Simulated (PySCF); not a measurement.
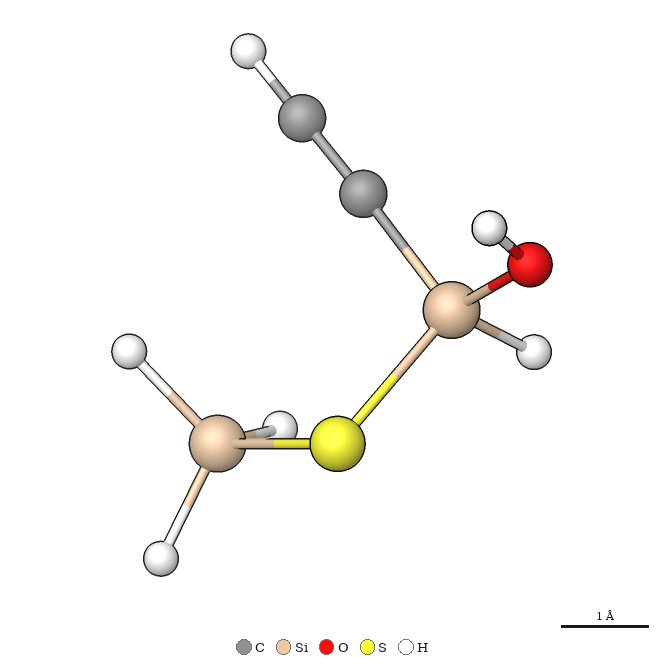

Source: calculation with PySCF.

Rendered structure (ball-and-stick style). Every bond is drawn as one stick, whatever its order.

### What is the molecular formula?

C2H6OSSi2, 12 atoms: 2 carbon, 6 hydrogen, 1 oxygen, 1 sulfur and 2 silicon.

### Count the bonded pairs by element.

4 Si–H, 2 S–Si, 1 C–C, 1 C–Si, 1 O–Si, 1 C–H, 1 O–H.

The PBE0-D3(BJ)/def2-SVP geometry optimisation behind this (12 atoms in its input) took 78 s of wall time on one thread of Arm Neoverse V2, with a peak memory of 0.53 GiB. The host was shared, so the time is rough.
